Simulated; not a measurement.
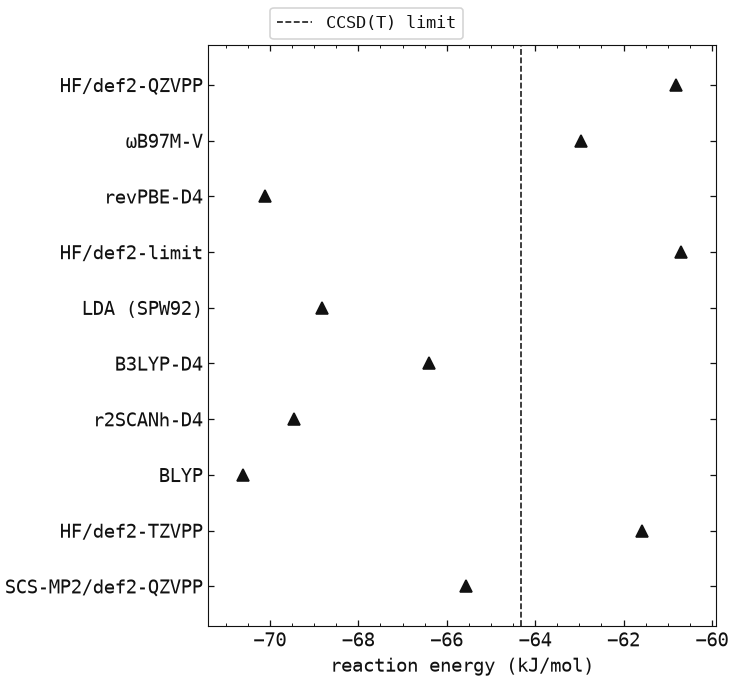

Electronic reaction energy of CH₇BSSi ([SiH3]CBS) + CH₄S (CS) → CH₅BS₂ (CSBS) + CH₆Si (C[SiH3]) (SMILES in brackets) at several levels (functionals in def2-TZVPP unless a basis is named), isolated molecules at PBE0-D4 triple-zeta geometries, minima by their frequencies, no zero-point or thermal terms. The line is frozen-core CCSD(T) at the basis limit (MP2 extrapolated from triple and quadruple zeta, plus CCSD(T) less MP2 in a smaller set). No dispersion term is added to BLYP. The distance of SCS-MP2/def2-QZVPP to the limit includes basis error.

### What do zero-point energy and temperature add?

Zero-point change 4.2 kJ/mol; at 298.15 K and 1 bar the CCSD(T) limit plus thermal terms gives an enthalpy of reaction of −59.7 and a free energy of −58.4 kJ/mol (harmonic PBE0-D4 modes, ideal gas).

### Which level comes closest to the line (CCSD(T) limit), and which misses most?

Closest SCS-MP2/def2-QZVPP (−65.6 kJ/mol), against −64.3 kJ/mol; farthest BLYP (−70.6 kJ/mol).

Note: one conformer of each flexible molecule.
